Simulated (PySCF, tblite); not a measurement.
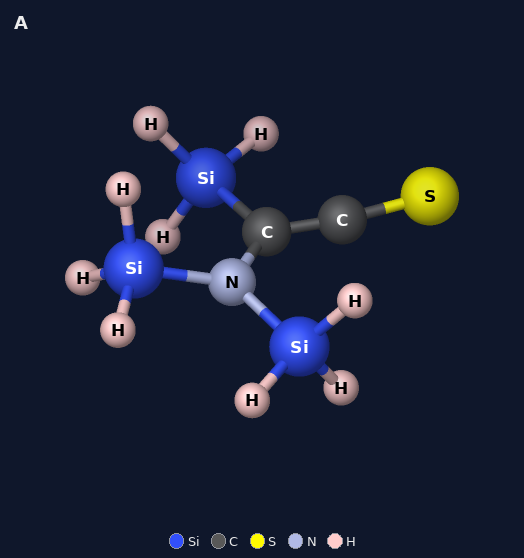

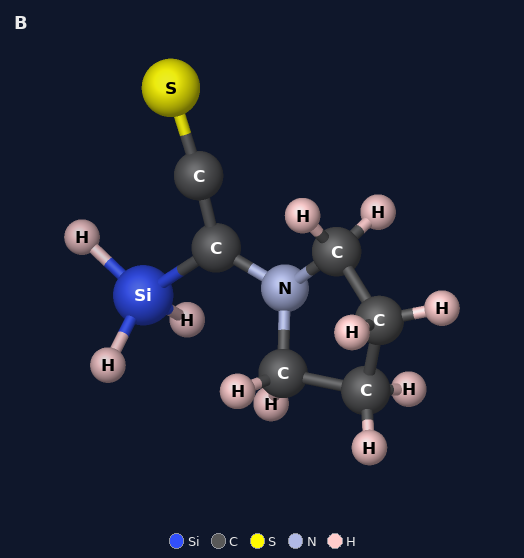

Two related species, optimised with GFN2-xTB; properties computed with PySCF 2.14.0. Both: charge 0, singlet.

Identify both.

Answer. A is C2H9NSSi3 ([SiH3]C(=C=S)N([SiH3])[SiH3]), B is C6H11NSSi ([SiH3]C(=C=S)N1CCCC1).

Compare them. With PBE0/pcSseg-1: dipole moment (D), HOMO–LUMO gap (eV), HOMO energy (Kohn–Sham orbital) (eV), shielding of N (ppm), Hirshfeld charge of N (e), IAO charge of N (e). With GFN2-xTB: mean N–C length (Å).

```csv
quantity,A,B
dipole moment (D),1.67,2.90
HOMO–LUMO gap (eV),3.29,3.20
HOMO energy (Kohn–Sham orbital) (eV),−5.80,−5.23
shielding of N (ppm),283.4,253.0
Hirshfeld charge of N (e),−0.24,−0.07
IAO charge of N (e),−0.72,−0.21
mean N–C length (Å),1.402,1.431
```

Each is one conformer, and GFN2-xTB frequency runs at these geometries show minima.

The geometry is semi-empirical. Around Si such bond lengths and angles can be off by a tenth of an ångström or more and by several degrees, and values that hang on the shape move with them.

Wall-clock times with 16 to 20 atoms in the input: PBE0/pcSseg-1 NMR shielding in PySCF (2 runs), 36 to 53 s each. They ran on one thread of Arm Neoverse V2. Each time covers all that its run computed. The hosts were shared with other jobs.
